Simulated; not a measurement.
# CuB: from a guess to a relaxed structure, part 2 of 3

The task: take a trial cell of CuB to zero force and stress.

DFT PBE, scalar-relativistic, plane waves, PAW. Earlier steps stand in the parts before.

## (3) Rough relaxation on the coarse mesh

Input file input.yaml:

```yaml
crystal:
  lattice:
    - [4.19866738, 0.0, 0.0]
    - [0.0, 4.19866738, 0.0]
    - [0.0, 0.0, 4.19866738]
  atoms:
    - { symbol: Cu, position: [0.5, 0.0, 0.0] }
    - { symbol: Cu, position: [0.0, 0.5, 0.0] }
    - { symbol: Cu, position: [0.0, 0.0, 0.5] }
    - { symbol: B, position: [0.0, 0.5, 0.5] }
    - { symbol: B, position: [0.5, 0.0, 0.5] }
    - { symbol: B, position: [0.5, 0.5, 0.0] }
basis:
  ecutwfc: 420
kpoints:
  mp_grid: { grid: [4, 4, 4] }
hamiltonian:
  xc: pbe
scf:
  occupations: { method: gaussian, width: 0.1 }
  lower_state_search: "off"
output:
  forces: true
  stress: true
  eigenvalues: true
relax:
  adjacent_minimum: "off"
  f_tol: 0.04
  max_steps: 70
  cell: { stress_tol: 0.4 }
```

The run is started by

```sh
$ dft run input.yaml --threads 1 --pin off --max-ram 2048MiB --backend cpu --events-out ev --progress --plain --runs-dir out
```

The program printed:

```text
Warning: RAYON_NUM_THREADS=1 ignored (pool sized by the plan → 1); use --threads N
Engine: dft, x86_64-unknown-linux-gnu
Pseudopotentials: kind: paw
Pseudopotential: Cu, paw, valence charge 19, recommended cutoff 420 eV (normal), Cu.paw
Pseudopotential: B, paw, valence charge 3, recommended cutoff 420 eV (normal), B.paw
Functional definition: PBE
  parameter kappa = 0.804
  parameter beta = 0.06672455060314922
  exchange = pbe_x(kappa = kappa, mu = beta*pi^2/3)
  correlation = pbe_c(beta = beta)
Crystal: 6 atoms, lattice volume = 74.018 Å³
Basis set: ecut = 420 eV, 1419 PW (Γ), exchange–correlation on 60×60×60 points (8 copies of the dense FFT grid, shifted against one another)
Bands: 40, of which v1, the nominal top of the filled ones, is band 33 counted from 1 (32 counted from 0)
Symmetry: 48 space group operations
Space group: Pm-3m (ITA 221), of the structure as read, at distance tolerance 4.2e-5 Å
k-points: 10 of 64
Non-local potential: Cu, projectors of the file, l = 0: 3, l = 1: 2, l = 2: 3, l = 3: 1
Non-local potential: B, projectors of the file, l = 0: 2, l = 1: 2, l = 2: 1
PAW form: soft (Blöchl's): semilocal exchange-correlation on the pseudo side does not see the compensation charge
PAW one-centre angular grid: Cu, 590 points (default); XC on 64 Gauss nodes
PAW one-centre angular grid: B, 110 points (default); XC on 64 Gauss nodes
Initial density: superposition of atomic densities (neutral atoms: chi_scale 0, normalization atom), corrected by the library's trained network
Initial wavefunctions: pseudopotential atomic-orbital guess
Functional: x = pbe(κ = 0.804, μ = 0.2195149727645171), c = pbe(β = 0.06672455060314922)
SCF iter   1: F=—  HF=-20337.197913 eV  |F-HF|=—  |Δ(HF+E_count)|=         —  Δρ=7.00e-3  dr2=3.15e-2  ethr=1.77e-3  ⟨swp⟩=6.0  Hψ=1513  notcnv=0  defer=1
preconditioner: auto → Kerker (q_TF=auto, 2.677 Å⁻¹)  [metal: Δε(μ)=0.118 eV  Ē_g=6.732 eV  σ=0.100 eV  W_gap=0.49  n_scr=26 (ndim 8)  ℏωp=28.0 eV  f_vac=0.000  D(μ)=4.06/eV (n_scr^D=32)]
SCF iter   2: F=—  HF=-20337.195475 eV  |F-HF|=—  |Δ(HF+E_count)|=   2.44e-3  Δρ=2.07e-3  dr2=4.69e-3  ethr=4.77e-5  ⟨swp⟩=1.8  Hψ=566  notcnv=0  defer=1
SCF iter   3: F=—  HF=-20337.195953 eV  |F-HF|=—  |Δ(HF+E_count)|=   4.78e-4  Δρ=1.51e-3  dr2=2.28e-3  ethr=7.11e-6  ⟨swp⟩=2.1  Hψ=560  notcnv=0  defer=1
SCF iter   4: F=—  HF=-20337.196439 eV  |F-HF|=—  |Δ(HF+E_count)|=   4.86e-4  Δρ=4.19e-4  dr2=1.74e-4  ethr=3.45e-6  ⟨swp⟩=2.0  Hψ=591  notcnv=0  defer=1
SCF iter   5: F=—  HF=-20337.196553 eV  |F-HF|=—  |Δ(HF+E_count)|=   1.14e-4  Δρ=1.50e-4  dr2=2.13e-5  ethr=2.64e-7  ⟨swp⟩=2.0  Hψ=599  notcnv=0  defer=1
SCF iter   6: F=—  HF=-20337.196547 eV  |F-HF|=—  |Δ(HF+E_count)|=   5.88e-6  Δρ=3.63e-5  dr2=1.45e-6  ethr=3.23e-8  ⟨swp⟩=2.1  Hψ=564  notcnv=0  defer=1
SCF iter   7: F=—  HF=-20337.196547 eV  |F-HF|=—  |Δ(HF+E_count)|=   7.77e-8  Δρ=1.21e-5  dr2=1.06e-7  ethr=2.20e-9  ⟨swp⟩=2.0  Hψ=581  notcnv=0  defer=1
SCF iter   8: F=-20337.196547 eV  HF=-20337.196547 eV  |F-HF|=1.08e-9  |Δ(HF+E_count)|=   4.47e-8  Δρ=3.68e-6  dr2=1.25e-8  ethr=1.52e-10  ⟨swp⟩=6.8  Hψ=1418  notcnv=0
SCF 1 converged in 8 iterations: F = -20337.196547 eV  dr2 = 1.25e-8
relax step   1: F+E_penalty+E_count = -20337.19654746 eV  Δ(F+E_penalty+E_count) = +0.000e0 eV  max|allowed force component| = 2.895e-29 eV/Å  Δτ_max = 0.0000 Å  P = -10.900 GPa  Ω = 74.018 Å³  (8 SCF iters, dr2 threshold 1.00e-7 eV, accepted)
Crystal: 6 atoms, lattice volume = 70.028 Å³
Basis set: ecut = 420 eV, 1357 PW (Γ), exchange–correlation on 60×60×60 points (8 copies of the dense FFT grid, shifted against one another)
Initial density: handed on by an earlier stage of this run
Initial wavefunctions: those handed on with the density
iter 1 solved again at ethr=7.71e-4 eV; its pass at ethr=3.10e-3 eV (dr2=5.09e-1 eV) is discarded
SCF iter   1: F=—  HF=-20337.488481 eV  |F-HF|=—  |Δ(HF+E_count)|=         —  Δρ=3.07e-2  dr2=5.13e-1  ethr=7.71e-4  ⟨swp⟩=1.2  Hψ=1736  notcnv=0
preconditioner: auto → Resta (q_TF=auto, 2.701 Å⁻¹)  ε∞=18.3  [insulator: Δε(μ)=0.142 eV  Ē_g=6.910 eV  σ=0.100 eV  W_gap=0.58  n_scr=26 (ndim 8)  ℏωp=28.8 eV  f_vac=0.007  D(μ)=4.20/eV (n_scr^D=32)  ε∞_Penn≈18.3]
SCF iter   2: F=—  HF=-20337.421009 eV  |F-HF|=—  |Δ(HF+E_count)|=   6.75e-2  Δρ=6.18e-3  dr2=3.74e-2  ethr=7.71e-4  ⟨swp⟩=2.0  Hψ=584  notcnv=0
SCF iter   3: F=—  HF=-20337.410142 eV  |F-HF|=—  |Δ(HF+E_count)|=   1.09e-2  Δρ=4.78e-3  dr2=1.87e-2  ethr=5.66e-5  ⟨swp⟩=2.2  Hψ=651  notcnv=0
SCF iter   4: F=—  HF=-20337.407265 eV  |F-HF|=—  |Δ(HF+E_count)|=   2.88e-3  Δρ=8.93e-4  dr2=5.26e-4  ethr=2.84e-5  ⟨swp⟩=2.4  Hψ=567  notcnv=0  defer=1
SCF iter   5: F=—  HF=-20337.407463 eV  |F-HF|=—  |Δ(HF+E_count)|=   1.98e-4  Δρ=1.53e-4  dr2=2.76e-5  ethr=7.97e-7  ⟨swp⟩=2.0  Hψ=594  notcnv=0  defer=1
SCF iter   6: F=—  HF=-20337.407472 eV  |F-HF|=—  |Δ(HF+E_count)|=   8.61e-6  Δρ=5.75e-5  dr2=3.44e-6  ethr=4.19e-8  ⟨swp⟩=2.0  Hψ=598  notcnv=0  defer=1
SCF iter   7: F=-20337.407473 eV  HF=-20337.407473 eV  |F-HF|=8.86e-8  |Δ(HF+E_count)|=   9.06e-7  Δρ=2.14e-5  dr2=3.20e-7  ethr=9.09e-10  ⟨swp⟩=7.1  Hψ=1659  notcnv=0
SCF 2 converged in 7 iterations: F = -20337.407473 eV  dr2 = 3.20e-7
relax step   2: F+E_penalty+E_count = -20337.40747266 eV  Δ(F+E_penalty+E_count) = -2.109e-1 eV  max|allowed force component| = 1.799e-29 eV/Å  Δτ_max = 0.0000 Å  P = -5.488 GPa  Ω = 70.028 Å³  energy of the carried Pulay correction = +3.416e-3 eV  (7 SCF iters, dr2 threshold 6.00e-7 eV, accepted)
Crystal: 6 atoms, lattice volume = 66.402 Å³
Basis set: ecut = 420 eV, 1309 PW (Γ), exchange–correlation on 60×60×60 points (8 copies of the dense FFT grid, shifted against one another)
iter 1 solved again at ethr=6.51e-4 eV; its pass at ethr=3.10e-3 eV (dr2=4.30e-1 eV) is discarded
SCF iter   1: F=—  HF=-20337.536515 eV  |F-HF|=—  |Δ(HF+E_count)|=         —  Δρ=2.90e-2  dr2=4.33e-1  ethr=6.51e-4  ⟨swp⟩=1.1  Hψ=1732  notcnv=0
preconditioner: auto → Resta (q_TF=auto, 2.726 Å⁻¹)  ε∞=17.7  [insulator: Δε(μ)=0.137 eV  Ē_g=7.237 eV  σ=0.100 eV  W_gap=0.54  n_scr=26 (ndim 8)  ℏωp=29.5 eV  f_vac=0.005  D(μ)=3.74/eV (n_scr^D=32)  ε∞_Penn≈17.7]
SCF iter   2: F=—  HF=-20337.475727 eV  |F-HF|=—  |Δ(HF+E_count)|=   6.08e-2  Δρ=6.09e-3  dr2=3.34e-2  ethr=6.51e-4  ⟨swp⟩=2.0  Hψ=589  notcnv=0
SCF iter   3: F=—  HF=-20337.465408 eV  |F-HF|=—  |Δ(HF+E_count)|=   1.03e-2  Δρ=4.52e-3  dr2=1.57e-2  ethr=5.06e-5  ⟨swp⟩=2.0  Hψ=659  notcnv=0
SCF iter   4: F=—  HF=-20337.462940 eV  |F-HF|=—  |Δ(HF+E_count)|=   2.47e-3  Δρ=9.09e-4  dr2=4.26e-4  ethr=2.38e-5  ⟨swp⟩=2.3  Hψ=573  notcnv=0  defer=1
SCF iter   5: F=—  HF=-20337.463151 eV  |F-HF|=—  |Δ(HF+E_count)|=   2.11e-4  Δρ=1.82e-4  dr2=3.36e-5  ethr=6.45e-7  ⟨swp⟩=2.0  Hψ=593  notcnv=0  defer=1
SCF iter   6: F=—  HF=-20337.463159 eV  |F-HF|=—  |Δ(HF+E_count)|=   8.39e-6  Δρ=5.19e-5  dr2=2.45e-6  ethr=5.09e-8  ⟨swp⟩=2.0  Hψ=600  notcnv=0  defer=1
SCF iter   7: F=-20337.463161 eV  HF=-20337.463161 eV  |F-HF|=1.47e-7  |Δ(HF+E_count)|=   1.20e-6  Δρ=1.85e-5  dr2=2.56e-7  ethr=9.09e-10  ⟨swp⟩=7.4  Hψ=1642  notcnv=0
SCF 3 converged in 7 iterations: F = -20337.463161 eV  dr2 = 2.56e-7
relax step   3: F+E_penalty+E_count = -20337.46316076 eV  Δ(F+E_penalty+E_count) = -5.569e-2 eV  max|allowed force component| = 9.017e-30 eV/Å  Δτ_max = 0.0000 Å  P = +1.202 GPa  Ω = 66.402 Å³  energy of the carried Pulay correction = +6.691e-3 eV  (7 SCF iters, dr2 threshold 6.00e-7 eV, accepted)
Crystal: 6 atoms, lattice volume = 67.026 Å³
iter 1 solved again at ethr=2.27e-5 eV; its pass at ethr=3.10e-3 eV (dr2=1.50e-2 eV) is discarded
SCF iter   1: F=—  HF=-20337.467128 eV  |F-HF|=—  |Δ(HF+E_count)|=         —  Δρ=5.23e-3  dr2=1.43e-2  ethr=2.27e-5  ⟨swp⟩=1.0  Hψ=1365  notcnv=0
preconditioner: auto → Resta (q_TF=auto, 2.721 Å⁻¹)  ε∞=16.8  [insulator: Δε(μ)=0.218 eV  Ē_g=7.394 eV  σ=0.100 eV  W_gap=0.73  n_scr=26 (ndim 8)  ℏωp=29.4 eV  f_vac=0.009  D(μ)=4.38/eV (n_scr^D=32)  ε∞_Penn≈16.8]
SCF iter   2: F=—  HF=-20337.465114 eV  |F-HF|=—  |Δ(HF+E_count)|=   2.01e-3  Δρ=1.08e-3  dr2=1.10e-3  ethr=2.17e-5  ⟨swp⟩=2.6  Hψ=537  notcnv=0
SCF iter   3: F=—  HF=-20337.464769 eV  |F-HF|=—  |Δ(HF+E_count)|=   3.45e-4  Δρ=8.34e-4  dr2=5.63e-4  ethr=1.67e-6  ⟨swp⟩=2.5  Hψ=613  notcnv=0
SCF iter   4: F=—  HF=-20337.464696 eV  |F-HF|=—  |Δ(HF+E_count)|=   7.35e-5  Δρ=1.80e-4  dr2=1.79e-5  ethr=8.54e-7  ⟨swp⟩=2.5  Hψ=583  notcnv=0
SCF iter   5: F=—  HF=-20337.464701 eV  |F-HF|=—  |Δ(HF+E_count)|=   5.30e-6  Δρ=3.32e-5  dr2=1.14e-6  ethr=2.71e-8  ⟨swp⟩=2.0  Hψ=609  notcnv=0
SCF iter   6: F=-20337.464701 eV  HF=-20337.464701 eV  |F-HF|=2.91e-9  |Δ(HF+E_count)|=   3.37e-7  Δρ=1.04e-5  dr2=9.85e-8  ethr=9.09e-10  ⟨swp⟩=5.1  Hψ=1549  notcnv=0
SCF 4 converged in 6 iterations: F = -20337.464701 eV  dr2 = 9.85e-8
relax step   4: F+E_penalty+E_count = -20337.46470136 eV  Δ(F+E_penalty+E_count) = -1.541e-3 eV  max|allowed force component| = 5.304e-30 eV/Å  Δτ_max = 0.0000 Å  P = -0.103 GPa  Ω = 67.026 Å³  energy of the carried Pulay correction = +6.115e-3 eV  (6 SCF iters, dr2 threshold 6.00e-7 eV, accepted)
Initial wavefunctions: pseudopotential atomic-orbital guess (no wavefunctions were taken with the density)
iter 1 solved again at ethr=4.97e-8 eV; its pass at ethr=3.10e-3 eV (dr2=3.28e-5 eV) is discarded
SCF iter   1: F=—  HF=-20337.459323 eV  |F-HF|=—  |Δ(HF+E_count)|=         —  Δρ=2.22e-4  dr2=4.44e-6  ethr=4.97e-8  ⟨swp⟩=3.0  Hψ=2397  notcnv=0
preconditioner: auto → Resta (q_TF=auto, 2.721 Å⁻¹)  ε∞=16.9  [insulator: Δε(μ)=0.206 eV  Ē_g=7.361 eV  σ=0.100 eV  W_gap=0.69  n_scr=26 (ndim 8)  ℏωp=29.4 eV  f_vac=0.009  D(μ)=4.30/eV (n_scr^D=32)  ε∞_Penn≈16.9]
SCF iter   2: F=—  HF=-20337.459348 eV  |F-HF|=—  |Δ(HF+E_count)|=   2.50e-5  Δρ=1.81e-4  dr2=1.03e-5  ethr=6.72e-9  ⟨swp⟩=2.0  Hψ=736  notcnv=0
SCF iter   3: F=—  HF=-20337.459351 eV  |F-HF|=—  |Δ(HF+E_count)|=   2.71e-6  Δρ=5.39e-5  dr2=7.41e-7  ethr=6.72e-9  ⟨swp⟩=3.0  Hψ=675  notcnv=0
SCF iter   4: F=—  HF=-20337.459351 eV  |F-HF|=—  |Δ(HF+E_count)|=   1.19e-7  Δρ=4.29e-6  dr2=1.01e-8  ethr=1.12e-9  ⟨swp⟩=2.0  Hψ=612  notcnv=0
iter 5 did not close the SCF: its close was put off for the readings that it lacked (scf_convergence_deferred on its scf_iter line)
SCF iter   5: F=-20337.459351 eV  HF=-20337.459351 eV  |F-HF|=1.02e-9  |Δ(HF+E_count)|=   2.80e-8  Δρ=1.75e-6  dr2=1.68e-9  ethr=1.53e-11  ⟨swp⟩=2.0  Hψ=736  notcnv=0
SCF iter   6: F=-20337.459351 eV  HF=-20337.459351 eV  |F-HF|=9.09e-11  |Δ(HF+E_count)|=   1.12e-9  Δρ=5.69e-7  dr2=3.15e-10  ethr=2.54e-12  ⟨swp⟩=2.2  Hψ=1225  notcnv=0
SCF 5 converged in 6 iterations: F = -20337.459351 eV  dr2 = 3.15e-10
relax step   5: F+E_penalty+E_count = -20337.45935135 eV  Δ(F+E_penalty+E_count) = +5.350e-3 eV  max|allowed force component| = 2.684e-29 eV/Å  Δτ_max = 0.0000 Å  P = -0.131 GPa  Ω = 67.026 Å³  stress off target by 1.31e-1 GPa  SCF on the basis re-selected at this cell (its energy is not comparable with the rows above)  (6 SCF iters)
basis re-selected at this cell: Δ(F+E_penalty+E_count) = +5.350e-3 eV, ΔP = -0.028 GPa vs the last step (what re-selecting the basis moved, of the pressure what is left beyond the Pulay correction that the steps carried, after the strain that the cell walked since its last selection, with what the two solves' SCF thresholds leave and, on support functions, any second-order correction that the steps lacked; it is no measure of the basis error at this ecutwfc). This SCF's stress stands 1.31e-1 GPa from its target on what of the cell is left free (relax.cell.stress_tol is 4.00e-1 GPa) and its largest allowed force component is 2.68e-29 eV/Å (relax.f_tol is 4.00e-2 eV/Å): within both
SCF converged after 6 iterations
Free energy (F): -20337.459351 eV
Harris-Foulkes:  -20337.459351 eV  (|F-HF|=9.09e-11)
Internal energy: -20337.437844 eV  (E = F + TS)
E sigma→0 (E₀):  -20337.448598 eV
Entropy (-TS):   -0.021507 eV (-3.585 meV/atom)
Fermi energy:    12.031581 eV
--- Per-component energies (eV) ---
  E_band       = -1364.600434
  E_kinetic    = 1024.434197
  E_local      = -15219.536119  (includes V_loc(G=0)·N_el)
  E_nonlocal   = 1186.521392
  E_hartree    = 6713.102459
  E_xc         = -361.789908
  E_vxc        = -456.897504  (∫ρ·V_xc dr)
  E_paw        = -5203.448600  (= ΣΔE_a)
  E_vpaw       = -1325.328080  (= ΣTr[D̂ρ^β])
  E_aug_tail   = 0.000783  (compensation charges beyond the density's cutoff)
  E_ewald      = -8476.722048
  E_smearing   = -0.021507  (= −TS)
  E_closure    = 0.000000  (closes the sum)
  Σ components = -20337.459351   (vs F -20337.459351, Δ=0.00e0)
--- Forces (eV/Å), atoms counted from 1 ---
  atom   1  Cu     0.00000000    -0.00000000     0.00000000
  atom   2  Cu    -0.00000000    -0.00000000     0.00000000
  atom   3  Cu    -0.00000000    -0.00000000     0.00000000
  atom   4  B      0.00000000     0.00000000     0.00000000
  atom   5  B      0.00000000     0.00000000     0.00000000
  atom   6  B      0.00000000     0.00000000     0.00000000
  max |Σ_I F_I| component: 2.83e-29 eV/Å
--- Stress (GPa, compression-positive) ---
       -0.130551       0.000000      -0.000000
        0.000000      -0.130551       0.000000
       -0.000000       0.000000      -0.130551
  P = ⅓ Tr σ = -0.1306 GPa (-1.306 kbar)
--- Band table (eV; the first three rows and the last of 10) ---
  k-point 0: bands = ["-101.9233", "-101.9211", "-101.9211", "-59.4377", "-59.4377", "-59.4377", "-59.4355", "-59.4355", "-59.4355", "-58.9398", "-58.9398", "-58.9398", "0.2865", "4.5436", "4.5436", "6.9972", "7.3335", "7.3335", "7.3335", "8.0241", "8.0241", "8.0241", "8.0740", "8.0740", "8.0740", "8.1356", "8.4788", "8.4788", "8.9159", "8.9159", "8.9159", "11.4146", "11.4146", "12.3784", "12.3784", "12.3784", "15.1501", "15.5626", "15.5626", "15.5626"]
  k-point 1: bands = ["-101.9230", "-101.9213", "-101.9210", "-59.4375", "-59.4373", "-59.4373", "-59.4358", "-59.4358", "-59.4354", "-58.9399", "-58.9398", "-58.9398", "0.7837", "3.9165", "4.8848", "6.6346", "7.1077", "7.1077", "7.2943", "7.4158", "7.6402", "7.8540", "7.8540", "7.9433", "8.2125", "8.2125", "8.4546", "8.6025", "8.9162", "9.4710", "9.4710", "11.1339", "12.0688", "12.0688", "12.3475", "12.5152", "14.9484", "15.4076", "15.4076", "16.4774"]
  k-point 2: bands = ["-101.9225", "-101.9218", "-101.9210", "-59.4374", "-59.4365", "-59.4365", "-59.4365", "-59.4365", "-59.4353", "-58.9400", "-58.9398", "-58.9398", "2.0468", "2.3371", "5.4410", "6.2078", "6.8866", "6.9388", "6.9388", "7.4906", "7.5396", "7.8210", "7.9224", "7.9224", "8.0486", "8.0486", "8.4318", "8.4513", "8.9165", "10.5747", "10.5747", "10.9328", "11.0796", "11.0796", "12.3306", "13.0885", "14.2953", "15.5433", "15.5433", "18.9330"]
  k-point 9: bands = ["-101.9218", "-101.9218", "-101.9218", "-59.4439", "-59.4439", "-59.4439", "-59.4288", "-59.4288", "-59.4288", "-58.9538", "-58.9330", "-58.9330", "5.1991", "5.1991", "5.1991", "5.3589", "5.3912", "5.3912", "5.3912", "6.5476", "6.5476", "6.5476", "7.9881", "7.9881", "7.9881", "8.0143", "8.0143", "8.6619", "8.6619", "8.6619", "10.2000", "10.2000", "10.2000", "10.3974", "10.8850", "17.1458", "17.1458", "18.1850", "18.1850", "18.1850"]
--- Relaxed structure (4 steps of the walk, 4 accepted, 1 SCFs on fresh bases) ---
  F+E_penalty+E_count = -20337.45935135 eV   max|allowed force component| = 2.684e-29 eV/Å   (the final SCF, on the basis selected at the relaxed cell)
  cell:  # Å, volume = 67.0256 Å³
    - [4.062064583792893, 1.829633447167874e-33, 3.851859888774472e-34]
    - [1.829633447167874e-33, 4.062064583792893, -6.419766481290786e-34]
    - [2.567906592516314e-34, 3.851859888774472e-34, 4.062064583792893]
  atoms:
    - { symbol: Cu, position: [0.5, 3.7329125153267915e-37, -9.954433374537733e-38] }
    - { symbol: Cu, position: [-1.931160074716212e-36, 0.5, 1.9908866746046688e-38] }
    - { symbol: Cu, position: [-2.289519676207814e-36, -1.6424815069316451e-37, 0.5] }
    - { symbol: B, position: [1.4135295392706423e-36, 0.5, 0.5] }
    - { symbol: B, position: [0.5, -1.7470030572228398e-36, 0.5] }
    - { symbol: B, position: [0.5, 0.5, -3.981773349730366e-37] }
```

Run time: 11 s. Hardware: 1 thread of Intel Xeon Platinum 8488C (Sapphire Rapids), shared host; peak memory 0.4 GiB.

Relaxation path:

```csv
step,energy from step 1 (eV/cell),largest force component (eV/Å),pressure (GPa),volume (Å³)
1,0.0000,0.0000,-10.90,74.02
2,-0.2109,0.0000,-5.49,70.03
3,-0.2666,0.0000,1.20,66.40
4,-0.2682,0.0000,-0.10,67.03
5,-0.2628,0.0000,-0.13,67.03
```

Step 1 is the start. Step 5 repeats the geometry before it on a plane-wave basis chosen anew for that cell, so its energy need not be comparable with the rows above.

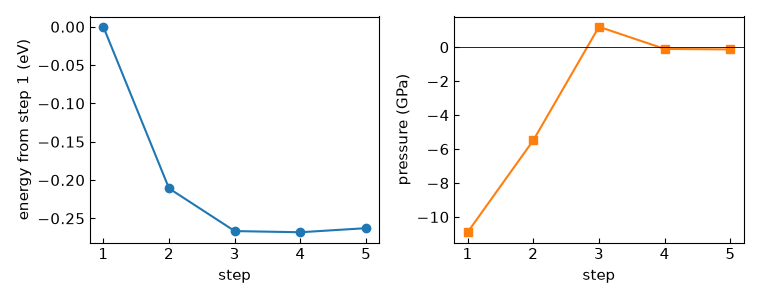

Energy and pressure along the relaxation.

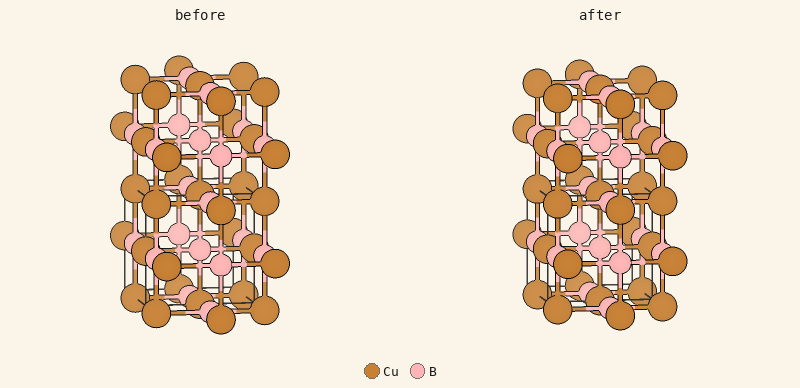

The structure before (left) and after (right) the relaxation, drawn at the same scale.

|  | before | after | change |
| --- | --- | --- | --- |
| a (Å) | 4.199 | 4.062 | -3.3 % |
| b (Å) | 4.199 | 4.062 | -3.3 % |
| c (Å) | 4.199 | 4.062 | -3.3 % |
| volume (Å³/atom) | 12.34 | 11.17 | -9.4 % |
| shortest distance (Å) | 2.099 | 2.031 | -3.3 % |
| space group (0.01 Å) | Pm-3m | Pm-3m | same |

Forces and stress were held to the start's 48 operations: a distortion of lower symmetry was not tested.

(Continued in part 3 of 3.)
